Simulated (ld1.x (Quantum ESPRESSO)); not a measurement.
# A TM potential for molybdenum, from input to tests

Do these settings give a usable potential? It is generated, then checked for transferability, scattering, ghosts and hardness.

The numbers are computed with ld1.x (Quantum ESPRESSO) 7.5 (PBE, scalar-relativistic, spin-unpolarised reference atom).

## Step 1: The design

Typed settings, in words:

| Property | Result |
| --- | --- |
| element | molybdenum (Mo, Z = 42) |
| type | norm-conserving Troullier–Martins (Kleinman–Bylander form) |
| frozen core | [Ar] 3d10 |
| valence charge | 14 |
| reference configuration | 4s2 4p6 4d5 5s1 5p0 |
| partial waves | 4p (bound): rc 1.15 bohr; 4d (bound): rc 1.35 bohr; 4s (bound): rc 1.26 bohr |
| occupied shells without a wave | 5s |
| local potential | the s channel |
| core correction | a·sin(br)/r model core inside 0.80 bohr |

## Step 2: Generation

Input file Mo.in:

```
 &input
   title='Mo', zed=42., rel=1, dft='PBE', iswitch=3,
   config='[Kr] 4d5 5s1 5p0',
   nld=3, rlderiv=1.50, eminld=-7.0, emaxld=5.0, deld=0.02
 /
 &inputp
   pseudotype=2, tm=.true., lloc=0,
   nlcc=.true., rcore=0.80,
   file_pseudopw='Mo.UPF', file_wfcaegen='ae.wfc', file_wfcncgen='nc.wfc', file_beta='beta', file_chi='chi'
 /
3
4P  2  1   6.00   0.00  1.15  1.15  0.0
4D  3  2   5.00   0.00  1.35  1.35  0.0
4S  1  0   2.00   0.00  1.26  1.26  0.0
 &test
   configts(1)='4s2 4p6 4d5 5s1 5p0'
 /
```

On the command line:

```sh
$ ld1.x < Mo.in > Mo.out
```

Output in Mo.out (without the banner and most projector matrices):

```text
     Program LD1 v.7.5
     --------------------------- All-electron run ----------------------------

     Mo
     scalar relativistic calculation

     atomic number is 42.00
     dft =PBE   lsd =0 sic =0 latt =0  beta=0.20 tr2=1.0E-14
     Exchange-correlation= PBE
                           (   1   4   3   4   0   0   0)
     mesh =1229 r(mesh) = 100.71859 a.u. xmin = -7.00 dx = 0.01250
     1 Ry =  13.60569312 eV, c = 137.03599908

     n l     nl                  e(Ry)          e(Ha)          e(eV)
     1 0     1S 1( 2.00)     -1456.9408      -728.4704    -19822.6900
     2 0     2S 1( 2.00)      -205.7692      -102.8846     -2799.6323
     2 1     2P 1( 6.00)      -183.9502       -91.9751     -2502.7696
     3 0     3S 1( 2.00)       -35.0245       -17.5123      -476.5332
     3 1     3P 1( 6.00)       -27.8740       -13.9370      -379.2445
     4 0     4S 1( 2.00)        -4.7294        -2.3647       -64.3466
     4 1     4P 1( 6.00)        -2.8286        -1.4143       -38.4852
     3 2     3D 1(10.00)       -16.2417        -8.1208      -220.9794
     4 2     4D 1( 5.00)        -0.2758        -0.1379        -3.7528
     5 0     5S 1( 1.00)        -0.3003        -0.1502        -4.0863
     5 1     5P 1( 0.00)        -0.0767        -0.0383        -1.0434

     final scf error:  3.3E-18 reached in  30 iterations

     Etot =   -8097.243804 Ry,   -4048.621902 Ha, -110168.614336 eV

     Ekin =    8348.961097 Ry,    4174.480548 Ha,  113593.402581 eV
     Encl =  -19514.479581 Ry,   -9757.239791 Ha, -265508.020634 eV
     Eh   =    3315.195666 Ry,    1657.597833 Ha,   45105.534870 eV
     Exc  =    -246.920985 Ry,    -123.460493 Ha,   -3359.531153 eV

     normalization and overlap integrals

     s(1S/1S) =  1.000000  <r> =   0.0352  <r2> =    0.0017  r(max) =   0.0229
     s(2S/2S) =  1.000000  <r> =   0.1537  <r2> =    0.0279  r(max) =   0.1303
     s(2P/2P) =  1.000000  <r> =   0.1340  <r2> =    0.0219  r(max) =   0.1041
     s(3S/3S) =  1.000000  <r> =   0.4289  <r2> =    0.2107  r(max) =   0.3819
     s(3P/3P) =  1.000000  <r> =   0.4306  <r2> =    0.2158  r(max) =   0.3771
     s(4S/4S) =  1.000000  <r> =   1.1075  <r2> =    1.3914  r(max) =   0.9874
     s(4P/4P) =  1.000000  <r> =   1.2378  <r2> =    1.7597  r(max) =   1.0777
     s(3D/3D) =  1.000000  <r> =   0.4153  <r2> =    0.2074  r(max) =   0.3246
     s(4D/4D) =  1.000000  <r> =   1.9997  <r2> =    5.0758  r(max) =   1.3838
     s(5S/5S) =  1.000000  <r> =   3.5954  <r2> =   14.9208  r(max) =   2.9295
     s(5P/5P) =  1.000000  <r> =   5.3883  <r2> =   34.4647  r(max) =   4.1055

     ------------------------ End of All-electron run ------------------------

     --------------------- Generating NC pseudopotential ---------------------

      Generating local pot.: lloc=0, matching radius rcloc =   1.2600

      Computing core charge for nlcc:

       r > 0.81 : true rho core
       r < 0.81 : rho core = a sin(br)/r    a=  14.35  b=   3.40

      Integrated core pseudo-charge :   5.18

      Wfc   4P  rcut= 1.147  Using Troullier-Martins method

      Wfc   4D  rcut= 1.367  Using Troullier-Martins method

     ------------------- End of pseudopotential generation -------------------

     [... the all-electron block is printed once more ...]


     Computing logarithmic derivative in   1.50095
     Computing logarithmic derivative in   1.50095
     Computing the partial wave expansion
       no projector for channel:   0
     R is outside the sphere for l=    1 j= 0.00
     R is outside the sphere for l=    2 j= 0.00

     ---------------------- Testing the pseudopotential ----------------------

     Mo
     scalar relativistic calculation

     atomic number is 42.00   valence charge is 14.00
     dft =PBE   lsd =0 sic =0 latt =0  beta=0.20 tr2=1.0E-14
     mesh =1229 r(mesh) = 100.71859 xmin = -7.00 dx = 0.01250

     n l     nl             e AE (Ry)        e PS (Ry)    De AE-PS (Ry)
     1 0     4S   1( 2.00)       -4.72938       -4.72943        0.00005
     2 1     4P   1( 6.00)       -2.82861       -2.82865        0.00004
     3 2     4D   1( 5.00)       -0.27582       -0.27580       -0.00002
     2 0     5S   1( 1.00)       -0.30034       -0.30769        0.00735  !
     3 1     5P   1( 0.00)       -0.07669       -0.07828        0.00159

     eps = 6.9E-15  iter = 24

     Etot =   -8097.243804 Ry,   -4048.621902 Ha, -110168.614336 eV
     Etotps =  -144.769554 Ry,     -72.384777 Ha,   -1969.690125 eV

     Ekin =      45.050035 Ry,      22.525018 Ha,     612.936953 eV
     Encl =    -274.222697 Ry,    -137.111348 Ha,   -3730.989858 eV
     Ehrt =     112.259312 Ry,      56.129656 Ha,    1527.365753 eV
     Ecxc =     -25.772802 Ry,     -12.886401 Ha,    -350.656840 eV
     (Ecc =      -8.381714 Ry,      -4.190857 Ha,    -114.039022 eV)
     Epseu=      -2.083402 Ry,      -1.041701 Ha,     -28.346132 eV

     ---------------------- End of pseudopotential test ----------------------
```

Run time: 2.1 s. Hardware: 1 thread, shared host. (Generation and the later configuration tests together.)

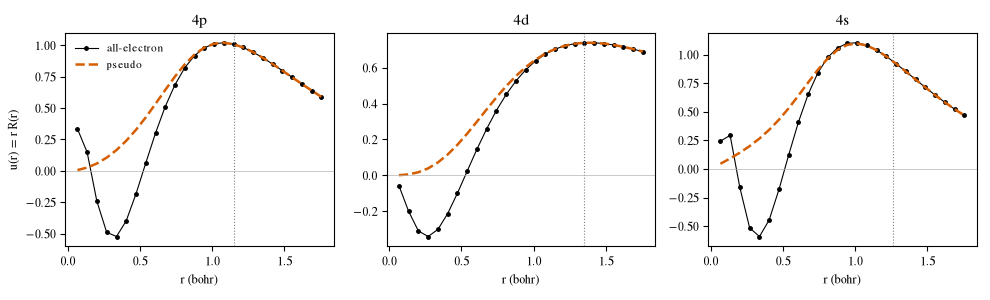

Bound waves of the atom and their pseudo partners (4p, 4d, 4s), with the matching radii dotted. The curves join 26 sampled radii, too few to resolve the innermost nodes.

(Part 1 of 2 ends here.)
